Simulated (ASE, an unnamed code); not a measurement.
# Σ3 (111)[11-2] symmetric tilt boundary in Na2S (72 atoms): cheaper and dearer calculations compared, part 2 of 3

Aim: see how far forces, energy, pressure and gap of Σ3 (111)[11-2] symmetric tilt boundary in Na2S (72 atoms) move when the settings change, and what each change costs. A setting counts as converged where the r.m.s. difference of forces stays under 1 % of the r.m.s. force.

unnamed code; Kohn-Sham DFT, PBE, PAW (set soft_2), plane waves.

The cell: 24 S and 48 Na. The host structure and its lattice constant were typed by rule, without a check against the phase diagram.

So far. Step 3 (RPW86 exchange with PBE correlation+rVV10): Forces differ from the reference by 8.0 meV/Å r.m.s., 1.4 % of their size; the pressure by -0.56 GPa and the gap by -0.19 eV. Step 4 (Cutoff 200 eV): Forces differ from the reference by 9.6 meV/Å r.m.s., 1.6 % of their size, over a tolerance of 1 %; the energy by +2026 meV/atom, the pressure by -0.48 GPa and the gap by -0.021 eV. The setting is coarser than the default on purpose.

## (5) Γ point alone

Γ alone is the cheapest sampling; it is sound only if the cell is large enough.

input.yaml reads:

```yaml
crystal:
  lattice:
    - [8.00983, 0.0, 0.0]
    - [0.0, 9.24896, 0.0]
    - [0.0, 0.0, 22.67522]
  atoms:
    [... the 72 atom lines of step 2 ...]
kpoints:
  mp_grid: { grid: [1, 1, 1] }
hamiltonian:
  xc: pbe
scf:
  occupations: { method: gaussian, width: 0.025 }
output:
  forces: true
  stress: true
  populations: true
  dos:
    method: { smearing: { sigma: 0.1 } }
    de: 0.1
    projected:
      site_lists:
        Na: [Na]
        S: [S]
        lower_grain: [0, 1, 2, 3, 4, 5, 6, 7, 8, 9, 10, 11, 12, 13, 14, 15, 16, 17, 18, 19, 20, 21, 22, 23, 24, 25, 26, 27, 28, 29, 30, 31, 32, 33, 34, 35]
        upper_grain: [36, 37, 38, 39, 40, 41, 42, 43, 44, 45, 46, 47, 48, 49, 50, 51, 52, 53, 54, 55, 56, 57, 58, 59, 60, 61, 62, 63, 64, 65, 66, 67, 68, 69, 70, 71]
  eigenvalues: true
```

Launch:

```console
$ dft run input.yaml --threads 4 --pin off --max-ram 8192MiB --backend cpu --events-out ev --progress --plain --runs-dir out
```

Numbers of over 12 decimals in the logs are rounded to 6 here.

Output:

```text
[...]
Crystal: 72 atoms, lattice volume = 1679.839 Å³
Basis set: ecut = 420 eV, 32919 PW (Γ), exchange–correlation on 108×128×320 points (8 copies of the dense FFT grid, shifted against one another)
Bands: 360, of which v1, the nominal top of the filled ones, is band 288 counted from 1 (287 counted from 0)
Symmetry: 1 space group operations
[...]
k-points: 1
[...]
SCF iter   1: F=—  HF=-93068.326165 eV  |F-HF|=—  |Δ(HF+E_count)|=         —  Δρ=1.06e-3  dr2=7.16e-2  ethr=1.77e-3  ⟨swp⟩=6.0  Hψ=1286  notcnv=0  defer=43
[...]
SCF iter   7: F=-93068.283727 eV  HF=-93068.283727 eV  |F-HF|=4.27e-8  |Δ(HF+E_count)|=   1.41e-6  Δρ=2.14e-6  dr2=9.50e-8  ethr=1.74e-11  ⟨swp⟩=14.0  Hψ=2193  notcnv=0
SCF 1 converged in 7 iterations: F = -93068.283727 eV  dr2 = 9.50e-8
[...]
SCF converged after 7 iterations
Free energy (F): -93068.283727 eV
[...]
Internal energy: -93068.283727 eV  (E = F + TS)
E sigma→0 (E₀):  -93068.283727 eV
Fermi energy:    3.300497 eV
[...]
--- Forces (eV/Å), atoms counted from 1 ---
  atom   1  S      2.32180626    -0.02639043     0.73933007
  atom   2  Na    -0.04582222    -0.04418150     0.04711506
  atom   3  Na    -0.04403805     0.07448017    -0.01841924
  atom   4  S     -0.05381120    -0.08944577     0.11008920
  atom   5  Na    -0.04853873     0.04232032    -0.01364731
  atom   6  Na     0.12936541     0.10471341     0.14986556
  atom   7  S      2.15292047    -0.03094633     0.58336285
  atom   8  Na     0.07039251    -0.09256001     0.08263906
  atom   9  Na    -0.12903679    -0.00743228     0.00002694
  atom  10  S     -0.06410637     0.26318270     0.08099361
  atom  11  Na     0.01603114    -0.03605206    -0.06505647
  atom  12  Na     0.10227715    -0.02131283     0.18627354
  atom  13  S      0.18206115    -0.10005252     0.08669967
  atom  14  Na     2.76989955     0.03456489    -1.13879717
[...]
atom  71  Na    -0.16167801    -0.03860700     0.25783960
  atom  72  Na    -0.06227631     0.06502217    -0.02743417
  max |Σ_I F_I| component: 3.95e-4 eV/Å
--- Stress (GPa, compression-positive) ---
        2.001563      -0.026049      -0.036003
       -0.026049       0.774606      -0.011664
       -0.036003      -0.011664       0.836972
  P = ⅓ Tr σ = 1.2044 GPa (12.044 kbar)
--- Band table (eV) ---
[...]
--- Löwdin populations: 72 sites ---
  site symbol       q [e]
     0      S      7.1983
     1     Na      8.3632
     2     Na      8.3495
[...]
71     Na      8.3606
  spilling = 0.003709 (of n_electrons = 576.000000)
```

Wall time 17 s (4 threads of AMD EPYC 7R43, shared host); peak memory 1.9 GiB.

Forces differ from the reference by 6.8 meV/Å r.m.s., 1.2 % of their size, over a tolerance of 1 %; the energy by +19 meV/atom, the pressure by +0.092 GPa and the gap by -0.015 eV. The setting is coarser than the default on purpose.

## (6) Cutoff 250 eV

The basis is cut, and this run measures the price in accuracy. It goes from 420 to 250 eV.

input.yaml, as its differences from that of step 5:

```diff
@@ -8,3 +8,3 @@
 kpoints:
-  mp_grid: { grid: [1, 1, 1] }
+  mp_grid: { grid: [2, 2, 1] }
 hamiltonian:
@@ -16,5 +16,5 @@
   stress: true
-  populations: true
+  populations: intrinsic
   dos:
-    method: { smearing: { sigma: 0.1 } }
+    method: { smearing: { sigma: 0.08 } }
     de: 0.1
@@ -27 +27,3 @@
   eigenvalues: true
+basis:
+  ecutwfc: "250 eV"
```

Output:

```text
[...]
Crystal: 72 atoms, lattice volume = 1679.839 Å³
Basis set: ecut = 250 eV, 14997 PW (Γ), exchange–correlation on 90×96×240 points (8 copies of the dense FFT grid, shifted against one another)
Bands: 360, of which v1, the nominal top of the filled ones, is band 288 counted from 1 (287 counted from 0)
Symmetry: 1 space group operations
[...]
k-points: 4
[...]
SCF iter   1: F=—  HF=-93048.375514 eV  |F-HF|=—  |Δ(HF+E_count)|=         —  Δρ=1.10e-2  dr2=5.39e-1  ethr=1.77e-3  ⟨swp⟩=5.5  Hψ=5527  notcnv=0  defer=170
[...]
SCF iter   8: F=-93047.952031 eV  HF=-93047.952031 eV  |F-HF|=5.29e-8  |Δ(HF+E_count)|=   6.43e-7  Δρ=2.09e-6  dr2=9.72e-8  ethr=1.74e-11  ⟨swp⟩=14.8  Hψ=7741  notcnv=0
SCF 1 converged in 8 iterations: F = -93047.952031 eV  dr2 = 9.72e-8
[...]
SCF converged after 8 iterations
Free energy (F): -93047.952031 eV
[...]
Internal energy: -93047.952031 eV  (E = F + TS)
E sigma→0 (E₀):  -93047.952031 eV
Fermi energy:    3.268058 eV
[...]
--- Forces (eV/Å), atoms counted from 1 ---
  atom   1  S      2.33623278    -0.02962907     0.72702617
  atom   2  Na    -0.04827807    -0.04611423     0.04650028
  atom   3  Na    -0.04663321     0.07783240    -0.00919337
  atom   4  S     -0.05958855    -0.07967552     0.11709686
  atom   5  Na    -0.05064533     0.04275302    -0.02285214
  atom   6  Na     0.12711940     0.10578505     0.15297691
  atom   7  S      2.16534620    -0.02514563     0.57459064
  atom   8  Na     0.06984229    -0.09459424     0.08058703
  atom   9  Na    -0.13306552    -0.00760932     0.00985666
  atom  10  S     -0.06663216     0.25250475     0.08237945
  atom  11  Na     0.01462728    -0.03730893    -0.07470202
  atom  12  Na     0.10028755    -0.02278045     0.19235696
  atom  13  S      0.17732812    -0.09273050     0.09110213
  atom  14  Na     2.77704205     0.03476308    -1.14169635
[...]
atom  71  Na    -0.16074787    -0.03800299     0.26561647
  atom  72  Na    -0.06449378     0.06692562    -0.03905063
  max |Σ_I F_I| component: 1.40e-3 eV/Å
--- Stress (GPa, compression-positive) ---
        2.189140      -0.027811      -0.036329
       -0.027811      -0.271593      -0.011676
       -0.036329      -0.011676       0.873416
  P = ⅓ Tr σ = 0.9303 GPa (9.303 kbar)
--- Band table (eV) ---
[...]
--- intrinsic populations: 72 sites ---
  site symbol       q [e]
     0      S      7.2645
     1     Na      8.3762
     2     Na      8.3614
[...]
71     Na      8.3725
  spilling = 0.000000 (of n_electrons = 576.000000)
```

Elapsed: 39 s, on 4 threads; peak memory 4.5 GiB; 2.4 min of CPU time.

Forces differ from the reference by 2.9 meV/Å r.m.s., 0.50 % of their size, within a tolerance of 1 %; the energy by +301 meV/atom and the pressure by -0.18 GPa. The setting is coarser than the default on purpose.

## (7) Support functions medium

With localised support functions most steps grow linearly with size, though the diagonalisation grows faster unless the density matrix is cut; this run measures error and cost at this size. The level medium gives here a grid of 36×48×96 points and a radius of 4.27 Å.

This step: Kohn-Sham DFT, PBE, PAW (set soft_2), localised support functions (medium) (unnamed code).

input.yaml, the sections that differ from step 6:

```yaml
scf:
  occupations: { method: gaussian, width: 0.025 }
  eigensolver: { kind: { support_functions: { accuracy: medium } } }
  mixing: { beta: 0.2 }
  max_iter: 150
output:
  forces: true
  stress: true
  eigenvalues: true
# crystal, kpoints, hamiltonian: as in step 6
# basis: removed
```

Output:

```text
Warning: scf.eigensolver.kind.support_functions: disabling space-group detection — the functions' gradient is summed over unrotated k-points, so no spatial operation reduces the k-mesh or symmetrises the density; time reversal is kept, so that k and −k are solved as one point where they differ and the mesh holds both, and exact exchange and, on two spinor components, a DFT+U term hold to it where the run has them: [...]
settings of this run that can trade accuracy for cost: scf.eigensolver.kind.support_functions [...]
[...]
Crystal: 72 atoms, lattice volume = 1679.839 Å³
Basis set: ecut = 420 eV, 32919 PW (Γ), exchange–correlation on 108×128×320 points (8 copies of the dense FFT grid, shifted against one another)
Bands: 346, of which v1, the nominal top of the filled ones, is band 288 counted from 1 (287 counted from 0)
Symmetry: 1 space group operations
k-points: 4
[...]
Eigensolver: Support functions (medium, 36×48×96 points, laid for a spacing of at most 0.237286 Å, radius 4.269173 Å, 2 species' potentials softened for the grid, 2 wholly corrected for its errors in the mean over positions, 2 with the egg-box correction, energy correction by stochastic trace)
[...]
SCF iter   1: F=—  HF=-93070.169232 eV  |F-HF|=—  |Δ(HF+E_count)|=         —  Δρ=3.72e-2  dr2=1.85e1  ethr=1.00e-1
[...]
SCF iter  16: F=—  HF=-93069.678669 eV  |F-HF|=—  |Δ(HF+E_count)|=   1.57e-4  Δρ=1.01e-5  dr2=1.46e-6  ethr=7.65e-10  κ⁻¹=2.4e-6(r=7)
SCF iter  17: F=-93069.678809 eV  HF=-93069.678808 eV  |F-HF|=1.75e-7  |Δ(HF+E_count)|=   1.40e-4  Δρ=3.53e-6  dr2=2.55e-7  ethr=2.53e-10
SCF 1 converged in 17 iterations: F = -93069.682655 eV  dr2 = 2.55e-7
[...]
SCF converged after 17 iterations
Stability not checked: this state was not tested for a lower state beside it, because the mixer in use, unlike msr1, does not test its closes by its own steps (another_mixer; see scf.mixing.algorithm and scf.lower_state_search)
Free energy (F): -93069.682655 eV
[...]
Internal energy: -93069.682655 eV  (E = F + TS)
E sigma→0 (E₀):  -93069.682655 eV
Fermi energy:    3.276926 eV
[...]
Σ components = -93069.682655   (vs F -93069.682655, Δ=0.00e0)
--- Forces (eV/Å), atoms counted from 1 ---
  atom   1  S      2.33042062    -0.03085401     0.71900195
  atom   2  Na    -0.04728460    -0.04478644     0.04689744
  atom   3  Na    -0.04462665     0.07525946    -0.00171853
  atom   4  S     -0.05753092    -0.07864284     0.11538578
[...]
atom  72  Na    -0.06219307     0.06502729    -0.03369697
  max |Σ_I F_I| component: 2.84e-2 eV/Å
--- Stress (GPa, compression-positive) ---
        2.359728      -0.026861      -0.035376
       -0.026861      -0.078804      -0.011641
       -0.035376      -0.011641       1.057172
  P = ⅓ Tr σ = 1.1127 GPa (11.127 kbar)
--- Band table (eV) ---
[...]
```

Elapsed: 3.5 min, on 4 threads; peak memory 2.5 GiB; 12 min of CPU time.

The program notes that the band table was not solved further than the SCF left it and it switched symmetry off.

Keys that differ from the reference: support_functions.accuracy = "medium", scf.max_iter = 150 and scf.mixing.beta = 0.2.

Forces differ from the reference by 1.6 meV/Å r.m.s., 0.26 % of their size, well within a tolerance of 1 %; the energy by -0.58 meV/atom. It took 3.5 min and 17 cycles; the reference's time can't be set against it, since the two runs asked for unlike analyses.

## (8) Accuracy high

The program's preset is set to high. The cutoff stays at 420 eV, so this doesn't test the plane-wave basis.

This step: Kohn-Sham DFT, PBE, PAW (set soft_2), plane waves (unnamed code).

input.yaml, the sections that differ from step 7:

```yaml
scf:
  occupations: { method: gaussian, width: 0.025 }
output:
  forces: true
  stress: true
  populations: true
  dos:
    method: { smearing: { sigma: 0.15 } }
    de: 0.1
    projected:
      site_lists:
        Na: [Na]
        S: [S]
        lower_grain: [0, 1, 2, 3, 4, 5, 6, 7, 8, 9, 10, 11, 12, 13, 14, 15, 16, 17, 18, 19, 20, 21, 22, 23, 24, 25, 26, 27, 28, 29, 30, 31, 32, 33, 34, 35]
        upper_grain: [36, 37, 38, 39, 40, 41, 42, 43, 44, 45, 46, 47, 48, 49, 50, 51, 52, 53, 54, 55, 56, 57, 58, 59, 60, 61, 62, 63, 64, 65, 66, 67, 68, 69, 70, 71]
  eigenvalues: true
accuracy: high
# crystal, kpoints, hamiltonian: as in step 7
```

Output:

```text
[...]
Crystal: 72 atoms, lattice volume = 1679.839 Å³
Basis set: ecut = 420 eV, 32919 PW (Γ), exchange–correlation on 128×144×360 points (8 copies of the dense FFT grid, shifted against one another)
Bands: 360, of which v1, the nominal top of the filled ones, is band 288 counted from 1 (287 counted from 0)
Symmetry: 1 space group operations
[...]
k-points: 4
[...]
SCF iter   1: F=—  HF=-93069.691583 eV  |F-HF|=—  |Δ(HF+E_count)|=         —  Δρ=1.01e-3  dr2=7.46e-2  ethr=1.77e-3  ⟨swp⟩=6.2  Hψ=5296  notcnv=0  defer=115
[...]
SCF iter   9: F=—  HF=-93069.640837 eV  |F-HF|=—  |Δ(HF+E_count)|=   1.44e-8  Δρ=2.18e-7  dr2=1.12e-9  ethr=1.49e-12  ⟨swp⟩=2.0  Hψ=2261  notcnv=0
SCF iter  10: F=-93069.640837 eV  HF=-93069.640837 eV  |F-HF|=2.91e-11  |Δ(HF+E_count)|=   1.46e-9  Δρ=8.18e-8  dr2=1.33e-10  ethr=1.00e-12  ⟨swp⟩=3.0  Hψ=3760  notcnv=0
SCF 1 converged in 10 iterations: F = -93069.640837 eV  dr2 = 1.33e-10
[...]
SCF converged after 10 iterations
Free energy (F): -93069.640837 eV
[...]
Internal energy: -93069.640837 eV  (E = F + TS)
E sigma→0 (E₀):  -93069.640837 eV
Fermi energy:    3.277019 eV
[...]
Σ components = -93069.640837   (vs F -93069.640837, Δ=0.00e0)
--- Forces (eV/Å), atoms counted from 1 ---
  atom   1  S      2.33087309    -0.03075759     0.71859120
  atom   2  Na    -0.04775613    -0.04475626     0.04364831
  atom   3  Na    -0.04545778     0.07522510    -0.00338272
  atom   4  S     -0.05773939    -0.07857915     0.11542804
[...]
atom  72  Na    -0.06162228     0.06495544    -0.03683607
  max |Σ_I F_I| component: 6.15e-6 eV/Å
--- Stress (GPa, compression-positive) ---
        2.355713      -0.026846      -0.036136
       -0.026846      -0.081292      -0.011655
       -0.036136      -0.011655       1.063625
  P = ⅓ Tr σ = 1.1127 GPa (11.127 kbar)
--- Band table (eV) ---
[...]
--- Löwdin populations: 72 sites ---
  site symbol       q [e]
     0      S      7.1791
     1     Na      8.3702
     2     Na      8.3571
[...]
71     Na      8.3671
  spilling = 0.003692 (of n_electrons = 576.000000)
```

Wall time 88 s (4 threads); peak memory 6 GiB; 5.7 min of CPU time.

Forces differ from the reference by 0.003 meV/Å r.m.s., 5.0e-4 % of their size.

## (9) The ladder side by side

Each row is set against the plane-wave reference (Kohn-Sham DFT, PBE, PAW (set soft_2), plane waves; r.m.s. force component 0.589 eV/Å). Energies are set beside the reference only for runs with its functional, potentials and electron count. The program adds a Pulay correction for the finite basis to its stress, so pressure follows the cutoff otherwise than in a code without one. Times are for 4 threads of AMD EPYC 7R43, shared host. The reference's time includes the DOS, ELF and grids, which some other runs skip.

| run | Δ force, r.m.s. (meV/Å) | share of r.m.s. force (%) | Δ energy (meV/atom) | Δ pressure (GPa) | Δ gap (eV) | cycles | time | host memory (GiB) |
| --- | --- | --- | --- | --- | --- | --- | --- | --- |
| reference | - | - | - | - | - | 8 | 86 s | 5.9 |
| rPW86 exchange with PBE correlation+rVV10 | 7.98 | 1.36 | - | -0.559 | -0.193 | 8 | 96 s | 6.4 |
| cutoff 200 eV | 9.60 | 1.63 | 2026 | -0.483 | -0.0205 | 9 | 32 s | 3.4 |
| Γ point alone | 6.78 | 1.15 | 18.8 | 0.0917 | -0.0153 | 7 | 17 s | 1.9 |
| cutoff 250 eV | 2.92 | 0.496 | 301 | -0.182 | 2.0e-4 | 8 | 39 s | 4.5 |
| support functions medium | 1.56 | 0.265 | -0.581 | 0 | 0 | 17 | 3.5 min | 2.5 |
| accuracy high | 0.003 | 5.0e-4 | 0 | 0 | 0 | 10 | 88 s | 6.0 |

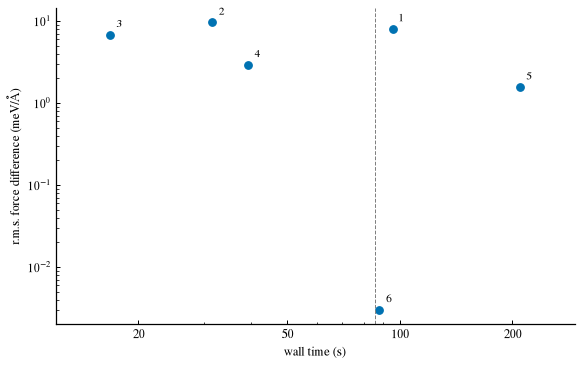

Force difference from the reference against wall time; the dashed line marks the reference's time. Points: 1 rPW86 exchange with PBE correlation+rVV10; 2 cutoff 200 eV; 3 Γ point alone; 4 cutoff 250 eV; 5 support functions medium; 6 accuracy high.

(Continued in part 3 of 3.)

[Logs are printed without paths, hosts, clocks, repeated set-up lines and the standing remarks that a program may print on its own settings, such as how far it seeks lower states.]

[Hosts, paths, dates, database ids (printed as entryN), source tags and the programs' standing remarks are cut or masked in the printed files.]
